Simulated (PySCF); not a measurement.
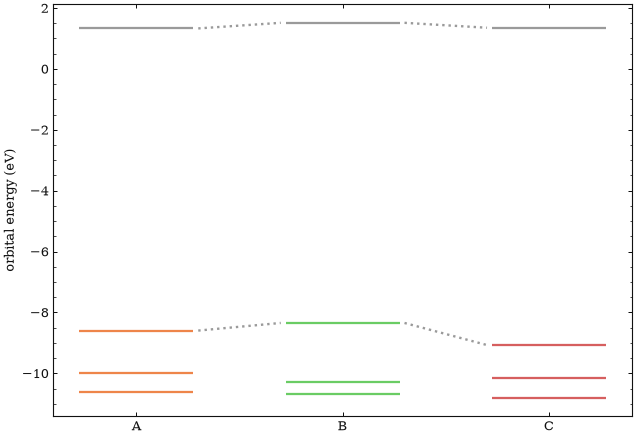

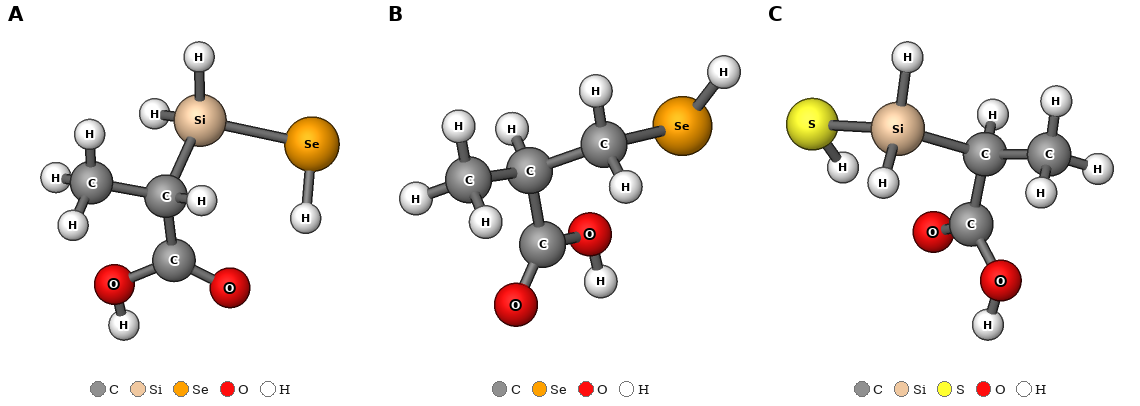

Related molecules: A is C₃H₈O₂SeSi, SMILES C[C@H]([SiH2][SeH])C(=O)O; B is C₄H₈O₂Se, SMILES C[C@@H](C[SeH])C(=O)O; C is C₃H₈O₂SSi, SMILES C[C@H]([SiH2]S)C(=O)O. Frontier orbital energies, ωB97X-D/def2-SVPD, PySCF 2.14.0, at a GFN2-xTB geometry (no frequency check); drawn are at most three filled levels and, in grey, the LUMO with any level within 0.03 eV of it; dotted lines join the HOMOs and the LUMOs.

> What does the change do to the frontier levels?

From A to B the HOMO rises by 0.25 eV and the LUMO rises by 0.18 eV, so the separation goes from 9.93 to 9.86 eV. From A to C the HOMO falls by 0.48 eV and the LUMO hardly moves, so the separation goes from 9.93 to 10.42 eV.

Limits of at least one run: empty levels above zero depend strongly on the basis; one conformer of a flexible molecule; spin-orbit coupling is left out, and with Se it can shift these levels and split any degenerate set; the tight-binding geometry is rougher than a DFT one and adds to the error.

Cost: 3 timed runs behind this (TDDFT wB97X-D/def2-SVPD; inputs of 15 atoms) needed 89 s to 1.8 min of wall time each, on one thread (processor not recorded).
